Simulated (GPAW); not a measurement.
# InSe (GaSe-type monolayer): G0W0 on several meshes in GPAW

How does the mesh move the gap of InSe (GaSe-type monolayer)?

Program: GPAW 26.7.0. Level of theory: PBE and many-body steps on it, plane waves. Results are calculated unless marked as measured.

## (1) The starting structure

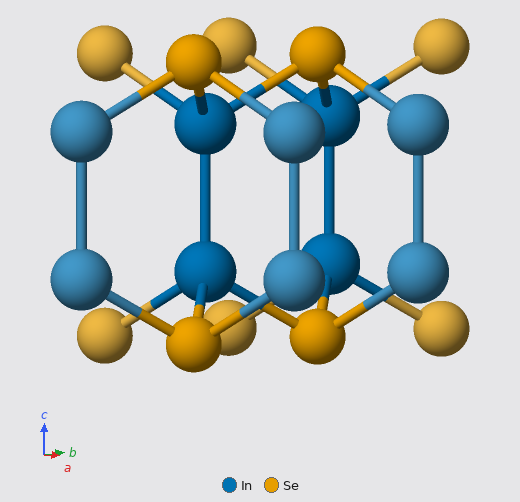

The cell as given, from the side, with the c axis up (indium blue, selenium orange). 1×2×1 cells are drawn. Some periodic images of atoms are drawn too.

The cell holds 4 atoms: 2 In and 2 Se. Cell: a = 4.068 Å, b = 4.068 Å, c = 16.000 Å, α = 90.0°, β = 90.0°, γ = 120.0°. Vacuum lies along c.

As a file:

```xyz
4
Lattice="4.0679 0.0000 0.0000 -2.0340 3.5229 0.0000 0.0000 0.0000 16.0000" Properties=species:S:1:pos:R:3
In    0.0000    2.3486    9.4086
In    0.0000    2.3486    6.5914
Se    2.0340    1.1743   10.6886
Se    2.0340    1.1743    5.3114
```

The structure was relaxed with PBE. The runs that relaxed it are not among those shown.

## (2) Empty states on the mesh, 9×9×1 mesh, 382 bands

This step: GPAW 26.7.0; DFT, PBE, plane waves, PAW.

The sums over transitions need many empty states on a uniform mesh; this step solves for them.

run.py

```python
import json
import numpy as np
from gpaw.mpi import world
from gpaw import GPAW

calc = GPAW('gs.gpw').fixed_density(kpts={'size': (9, 9, 1), 'gamma': True},
    parallel={'domain': 1, 'band': 1},
    txt='nscf.txt')
calc.diagonalize_full_hamiltonian(nbands=382)
calc.write('full.gpw', mode='all')
res = {}
kpts = calc.get_ibz_k_points()
res['kpts'] = kpts
res['eigenvalues'] = [calc.get_eigenvalues(kpt=k) for k in range(len(kpts))]
res['n_electrons'] = calc.get_number_of_electrons()

if world.rank == 0:
    with open('result.json', 'w') as f:
        json.dump(res, f, default=lambda x: x.tolist())
```

On the command line:

```bash
$ mpirun -n 12 gpaw python run.py
```

Numbers of over 12 decimals in the logs are rounded to 6 here.

Log:

```text
Diagonalizing LCAO Hamiltonian
Converting LCAO to pw mode
convergence criteria:
- Maximum integral of absolute [eigenst]ate change: 4e-08 eV^2 / valence electron
maximum number of iterations: 100

SCF iterations
|iter     |     time |      energy | eigst |  dens |
|iter:   1|  |             | +0.32 |       |
|iter:   2|  |             | -1.15 |       |
|iter:   3|  |             | -1.80 |       |
[...]
|iter:   9|  |             | -6.66 |       |
|iter:  10|  |             | -7.38 |       |
|iter:  11|  |             | -7.91c|       |
SCF steps: 11
  __  _  _
 | _ |_)|_||  |
 |__||  | ||/\| - 26.7.0

Input parameters:
  mode=PW(ecut=450.000000),
  convergence={'density': 1e-06, 'bands': -3},
  gpts=array([20, 20, 80]),
  kpts=MonkhorstPack(size=(9, 9, 1), gamma=True),
  maxiter=100,
  nbands=27,
  occupations=Occupations(name='fermi-dirac', width=0.001, fixmagmom=False),
  parallel={'domain': 1, 'band': 1},
  xc=XC(name='PBE')
Matrix size: 4921x4921
# Writing to full.gpw (mode='all')
  [... matrices ...]

timing:  # [seconds]
  Total: 110.632  # ━━━━━━━━━━━━━━━━━━━━━━━━━━━━━━━━━━━━━━━━━━━━━━━━━━━━━━━━━
```

It took 1.9 min on 12 MPI ranks of Arm Neoverse V2, shared host; peak memory 21 GiB; 23 min of CPU time.

Numbers from this step:

| Item | Value |
| --- | --- |
| gap | 1.463 eV |
| k of the valence top | 0.1111, 0, 0 |
| k of the conduction bottom | 0, 0, 0 |
| least direct gap | 1.525 eV |
| k points computed | 12 |
| lowest point of the top converged band, above the valence top | 76.3442 eV |

On this mesh the gap is 1.463 eV.

## (3) 9×9×1

G0W0 replaces the xc potential by the self-energy, built once from these orbitals. Only a window of levels is corrected, while the sums run over the empty bands that the input names.

This step: G0W0 on PBE, plane waves, PAW.

run.py

```python
import json
import numpy as np
from gpaw.mpi import world
from gpaw.response.g0w0 import G0W0

gw = G0W0('full.gpw',
    filename='gw',
    kpts=[0, 1],
    bands=(17, 21),
    ecut=48,
    nbands=173,
    truncation='2D',
    integrate_gamma='sphere',
    q0_correction=True,
    frequencies={'type': 'nonlinear', 'domega0': 0.15, 'omega2': 15.0},
    eta=0.1,
    nblocksmax=True)
gw.calculate()
res = {mode: {k: v for k, v in r.items() if k != 'sigma_eskwn'}
       for mode, r in gw.all_results.items()}

if world.rank == 0:
    with open('result.json', 'w') as f:
        json.dump(res, f, default=lambda x: x.tolist())
```

On the command line:

```bash
$ mpirun -n 16 gpaw python run.py
```

Log:

```text
Using integrator: PointIntegrator
NonLinearFrequencyDescriptor(from 0.000 to 59.417 eV, 151 points)
Nonperiodic BCs:  [False False  True]
Using integrator: PointIntegrator
NonLinearFrequencyDescriptor(from 0.000 to 59.417 eV, 151 points)
Nonperiodic BCs:  [False False  True]
Applying analytical 2D correction to W:
    Evaluating Gamma point contribution to W on a 17x17x1 grid
  ___  _ _ _
 |   || | | |
 | | || | | |
 |__ ||_____|
 |___|

BZ k-points: Symmetries present (total): 12

  [... matrices ...]
81 k-points: 9 x 9 x 1 Monkhorst-Pack grid
12 k-points in the irreducible part of the Brillouin zone
       k-points in crystal coordinates                weights
   0:     0.00000000    0.00000000    0.00000000          1/81
   1:     0.11111111    0.00000000    0.00000000          6/81
   2:     0.22222222   -0.11111111    0.00000000          6/81
   3:     0.22222222    0.00000000    0.00000000          6/81
   4:     0.33333333   -0.11111111    0.00000000         12/81
   5:     0.33333333    0.00000000    0.00000000          6/81
   6:     0.33333333    0.33333333    0.00000000          2/81
   7:     0.44444444   -0.22222222    0.00000000          6/81
   8:     0.44444444   -0.11111111    0.00000000         12/81
   9:     0.44444444    0.00000000    0.00000000          6/81
          ...
  11:     0.44444444    0.44444444    0.00000000          6/81

Distributing spins, k-points and bands (1 x 2 x 4) over 2 processes
Number of blocks: 8

Quasi particle states:
k-points (IBZ indices): [0, 1]
Band range: (17, 21)
  [... matrices ...]
Computational parameters:
Plane wave cut-off: 48 eV
Number of bands: 173
Coulomb cutoff: 2D
Broadening: 0.1 eV

fxc modes: GW
Kernel: RPA
Using full-frequency real axis integration
Summing all q:

Calculating screened Coulomb potential
2D Coulomb truncation
NonLinearFrequencyDescriptor(from 0.000 to 59.417 eV, 151 points)
Removing empty qpoint cache files...

Calculating chi0 body with:
    Ground state adapter containing:
    Number of spins: 1
    Number of kpoints: 81
    Number of irreducible kpoints: 12
    Number of completely occupied states: 19
    Number of partially occupied states: 19
    Occupied states memory: 9.27734375 M / cpu

    Linear response parametrization:
    q_c: [0.0, 0.0, 0.0]
    Number of frequency points: 151
    Planewave cutoff: 48.0
    Number of bands: 173
    Number of planewaves: 163
    Broadening (eta): 0.1
    comm.size: 16
    kncomm.size: 2
    blockcomm.size: 8

    Memory estimate of potentially large arrays:
        chi0_wGG: 7.652128 M / cpu
Integrating chi0 body.

Symmetries of q_c:
    Direct symmetries (Uq -> q): 12
    Indirect symmetries (TUq -> q): 12
In total 24 allowed symmetries.

  [... matrices ...]
12 groups of equivalent kpoints. 85.185185% reduction.

Integral kind: spectral function
Integrating chi0 head and wings.

Symmetries of q_c:
    Direct symmetries (Uq -> q): 12
    Indirect symmetries (TUq -> q): 12
In total 24 allowed symmetries.

  [... matrices ...]
12 groups of equivalent kpoints. 85.185185% reduction.

Integral kind: spectral function wings

Calculating chi0 body with:
    Ground state adapter containing:
    Number of spins: 1
    Number of kpoints: 81
    Number of irreducible kpoints: 12
    Number of completely occupied states: 19
    Number of partially occupied states: 19
    Occupied states memory: 9.27734375 M / cpu

[... the further q-points ...]

Results:
f:      Occupation numbers
eps:     KS-eigenvalues [eV]
vxc:     KS vxc [eV]
exx:     Exact exchange [eV]
sigma:   Self-energies [eV]
dsigma:  Self-energy derivatives
Z:       Renormalization factors
qp:      QP-energies [eV]

k-point 0 (0): (0.000, 0.000, 0.000)                GW
band       f     eps     vxc     exx   sigma  dsigma       Z      qp
                                                                   GW
  17   1.000  -1.375 -15.545 -17.772   1.749  -0.345   0.744  -1.730
  18   1.000  -0.955 -13.315 -15.309   1.304  -0.341   0.746  -1.469
  19   0.000   0.570 -13.223 -10.022  -2.119  -0.290   0.775   1.409
  20   0.000   1.776 -11.982  -8.118  -2.821  -0.276   0.784   2.593

k-point 1 (1): (0.111, 0.000, 0.000)                GW
band       f     eps     vxc     exx   sigma  dsigma       Z      qp
                                                                   GW
  17   1.000  -1.502 -15.385 -17.676   1.782  -0.349   0.741  -1.879
  18   1.000  -0.893 -13.480 -15.465   1.311  -0.331   0.751  -1.399
  19   0.000   1.133 -14.023 -10.630  -2.177  -0.299   0.770   2.068
  20   0.000   2.350 -12.484  -8.444  -2.911  -0.296   0.771   3.220
```

Elapsed: 86 s, on 16 MPI ranks; peak memory 6.2 GiB; 23 min of CPU time.

Numbers from this step:

| Property | Result |
| --- | --- |
| G0W0 gap on the points computed | 2.808 eV |
| least direct G0W0 gap on the computed points | 2.878 eV |
| Z at the valence top | 0.7514 |
| Z at the conduction bottom | 0.7749 |
| starting gap on the mesh | 1.463 eV |
| k of the valence top | 0.1111, 0, 0 |
| k of the conduction bottom | 0, 0, 0 |

The gap on the mesh goes from 1.46 eV to 2.81 eV, a correction of +1.35 eV.

## (4) Empty states on the mesh, 6×6×1 mesh, 183 bands

This step: DFT, PBE, plane waves, PAW.

run.py

```python
import json
import numpy as np
from gpaw.mpi import world
from gpaw import GPAW

calc = GPAW('gs.gpw').fixed_density(kpts={'size': (6, 6, 1), 'gamma': True},
    nbands=213,
    convergence={'bands': 183},
    txt='nscf.txt')
calc.write('full.gpw', mode='all')
res = {}
kpts = calc.get_ibz_k_points()
res['kpts'] = kpts
res['eigenvalues'] = [calc.get_eigenvalues(kpt=k) for k in range(len(kpts))]
res['n_electrons'] = calc.get_number_of_electrons()

if world.rank == 0:
    with open('result.json', 'w') as f:
        json.dump(res, f, default=lambda x: x.tolist())
```

On the command line:

```bash
$ mpirun -n 16 gpaw python run.py
```

Log:

```text
Diagonalizing LCAO Hamiltonian
Converting LCAO to pw mode
convergence criteria:
- Maximum integral of absolute [eigenst]ate change: 4e-08 eV^2 / valence electron
maximum number of iterations: 100

SCF iterations
|iter     |     time |      energy | eigst |  dens |
|iter:   1|  |             | +4.07 |       |
|iter:   2|  |             | +2.85 |       |
|iter:   3|  |             | +1.75 |       |
[...]
|iter:  14|  |             | -6.91 |       |
|iter:  15|  |             | -7.30 |       |
|iter:  16|  |             | -7.68c|       |
SCF steps: 16
  __  _  _
 | _ |_)|_||  |
 |__||  | ||/\| - 26.7.0

Input parameters:
  mode=PW(ecut=450.000000),
  convergence={'bands': 183},
  gpts=array([20, 20, 80]),
  kpts=MonkhorstPack(size=(6, 6, 1), gamma=True),
  maxiter=100,
  nbands=213,
  occupations=Occupations(name='fermi-dirac', width=0.001, fixmagmom=False),
  parallel={},
  xc=XC(name='PBE')
# Writing to full.gpw (mode='all')
  [... matrices ...]

timing:  # [seconds]
  Total: 0.099  # ━━━━━━━━━━━━━━━━━━━━━━━━━━━━━━━━━━━━━━━━━━━━━━━━━━━━━━━━━━━
```

Wall time 21 s (16 MPI ranks); peak memory 2.9 GiB; 5.6 min of CPU time.

This step gave:

* gap: 1.460 eV
* k of the valence top: 0.1667, 0, 0
* k of the conduction bottom: 0, 0, 0
* least direct gap: 1.525 eV
* k points computed: 7
* lowest point of the top converged band, above the valence top: 45.09 eV

On this mesh the gap is 1.460 eV.

## (5) 6×6×1

This step: G0W0 on PBE, plane waves, PAW.

run.py

```python
import json
import numpy as np
from gpaw.mpi import world
from gpaw.response.g0w0 import G0W0

gw = G0W0('full.gpw',
    filename='gw',
    kpts=[0, 1],
    bands=(17, 21),
    ecut=48,
    nbands=173,
    truncation='2D',
    integrate_gamma='sphere',
    q0_correction=True,
    frequencies={'type': 'nonlinear', 'domega0': 0.15, 'omega2': 15.0},
    eta=0.1,
    nblocksmax=True)
gw.calculate()
res = {mode: {k: v for k, v in r.items() if k != 'sigma_eskwn'}
       for mode, r in gw.all_results.items()}

if world.rank == 0:
    with open('result.json', 'w') as f:
        json.dump(res, f, default=lambda x: x.tolist())
```

On the command line:

```bash
$ mpirun -n 16 gpaw python run.py
```

Log:

```text
Using integrator: PointIntegrator
NonLinearFrequencyDescriptor(from 0.000 to 59.417 eV, 151 points)
Nonperiodic BCs:  [False False  True]
Using integrator: PointIntegrator
NonLinearFrequencyDescriptor(from 0.000 to 59.417 eV, 151 points)
Nonperiodic BCs:  [False False  True]
Applying analytical 2D correction to W:
    Evaluating Gamma point contribution to W on a 25x25x1 grid
  ___  _ _ _
 |   || | | |
 | | || | | |
 |__ ||_____|
 |___|

BZ k-points: Symmetries present (total): 12

  [... matrices ...]
36 k-points: 6 x 6 x 1 Monkhorst-Pack grid + [1/12,1/12,0.000000]
7 k-points in the irreducible part of the Brillouin zone
       k-points in crystal coordinates                weights
   0:     0.00000000    0.00000000    0.00000000          1/36
   1:     0.16666667    0.00000000    0.00000000          6/36
   2:     0.33333333   -0.16666667    0.00000000          6/36
   3:     0.33333333    0.00000000    0.00000000          6/36
   4:     0.33333333    0.33333333    0.00000000          2/36
   5:     0.50000000    0.33333333    0.00000000         12/36
   6:     0.50000000    0.50000000    0.00000000          3/36

Distributing spins, k-points and bands (1 x 2 x 4) over 2 processes
Number of blocks: 8

Quasi particle states:
k-points (IBZ indices): [0, 1]
Band range: (17, 21)
  [... matrices ...]
Computational parameters:
Plane wave cut-off: 48 eV
Number of bands: 173
Coulomb cutoff: 2D
Broadening: 0.1 eV

fxc modes: GW
Kernel: RPA
Using full-frequency real axis integration
Summing all q:

Calculating screened Coulomb potential
2D Coulomb truncation
NonLinearFrequencyDescriptor(from 0.000 to 59.417 eV, 151 points)
Removing empty qpoint cache files...

Calculating chi0 body with:
    Ground state adapter containing:
    Number of spins: 1
    Number of kpoints: 36
[...]
q_c: [1.3877787807814457e-17, 1.3877787807814457e-17, 0.0]
    Number of frequency points: 151
    Planewave cutoff: 48.0
    Number of bands: 173
    Number of planewaves: 163
    Broadening (eta): 0.1
    comm.size: 16
    kncomm.size: 2
    blockcomm.size: 8

    Memory estimate of potentially large arrays:
        chi0_wGG: 7.652128 M / cpu
Integrating chi0 body.

Symmetries of q_c:
    Direct symmetries (Uq -> q): 12
    Indirect symmetries (TUq -> q): 12
In total 24 allowed symmetries.

  [... matrices ...]
7 groups of equivalent kpoints. 80.555556% reduction.

Integral kind: spectral function
Integrating chi0 head and wings.

Symmetries of q_c:
    Direct symmetries (Uq -> q): 12
    Indirect symmetries (TUq -> q): 12
In total 24 allowed symmetries.

  [... matrices ...]
7 groups of equivalent kpoints. 80.555556% reduction.

Integral kind: spectral function wings

Calculating chi0 body with:
    Ground state adapter containing:
    Number of spins: 1
    Number of kpoints: 36
    Number of irreducible kpoints: 7
    Number of completely occupied states: 19
    Number of partially occupied states: 19
[... the further q-points ...]

Results:
f:      Occupation numbers
eps:     KS-eigenvalues [eV]
vxc:     KS vxc [eV]
exx:     Exact exchange [eV]
sigma:   Self-energies [eV]
dsigma:  Self-energy derivatives
Z:       Renormalization factors
qp:      QP-energies [eV]

k-point 0 (0): (0.000, 0.000, 0.000)                GW
band       f     eps     vxc     exx   sigma  dsigma       Z      qp
                                                                   GW
  17   1.000  -1.375 -15.545 -17.810   1.802  -0.344   0.744  -1.718
  18   1.000  -0.955 -13.315 -15.303   1.288  -0.335   0.749  -1.480
  19   0.000   0.570 -13.223  -9.971  -2.174  -0.297   0.771   1.402
[...]
k-point 1 (1): (0.167, 0.000, 0.000)                GW
band       f     eps     vxc     exx   sigma  dsigma       Z      qp
                                                                   GW
[...]
19   0.000   1.484 -14.345 -10.700  -2.343  -0.311   0.763   2.478
  20   0.000   2.476 -11.501  -7.449  -3.052  -0.300   0.770   3.246
```

Elapsed: 28 s, on 16 MPI ranks; peak memory 5.8 GiB.

This step gave:

- G0W0 gap on the points computed: 2.787 eV
- least direct G0W0 gap on the computed points: 2.881 eV
- Z at the valence top: 0.7492
- Z at the conduction bottom: 0.7708
- starting gap on the mesh: 1.460 eV
- k of the valence top: 0.1667, 0, 0
- k of the conduction bottom: 0, 0, 0

Against G0W0 in GPAW (9×9×1 mesh, 173 bands, screening to 48 eV, full frequency, Hilbert transform), the gap moves by −0.021 eV.

## (6) The runs together

Times are wall times on 16 MPI ranks of Arm Neoverse V2, shared host, good to a factor of about two.

```csv
run,mesh,bands,screening cutoff (eV),DFT gap (eV),gap on the mesh (eV),direct (eV),time
9×9×1,9×9×1,173,48,1.463,2.808,2.878,86 s
6×6×1,6×6×1,173,48,1.460,2.787,2.881,28 s
```

## (7) What came out

```json
{"9×9×1": "2.808 eV", "6×6×1": "2.787 eV", "known limits": "not at the basis limit; no spin-orbit coupling"}
```

In words: 6×6×1: −0.021 eV against 9×9×1. Bands and cutoff are finite, so the gap is not at the basis limit. The miss can reach some tenths of an eV and take either sign; the mesh is an error of its own. These stock PAW sets were not made for GW; the filled d or f shell of Se lies in the frozen core, which bears on start and correction. In the G0W0 runs levels were corrected at 2 k points alone, so a gap called «on the mesh» is the least over those, and an edge elsewhere would be missed. The many-body steps are scalar-relativistic: spin-orbit coupling is not in them.

[Paths, hosts, dates, memory and timing lines, banners, echoed tables and standing remarks are left out of the program output.]

[Logs are printed without paths, hosts, clocks, repeated set-up lines and the standing remarks that a program may print on its own settings, such as how far it seeks lower states.]

[Runs of the session that timed out or met a known fault of the program may be left out.]

[Hosts, paths, dates, database ids (printed as entryN), source tags and the programs' standing remarks are cut or masked in the printed files.]
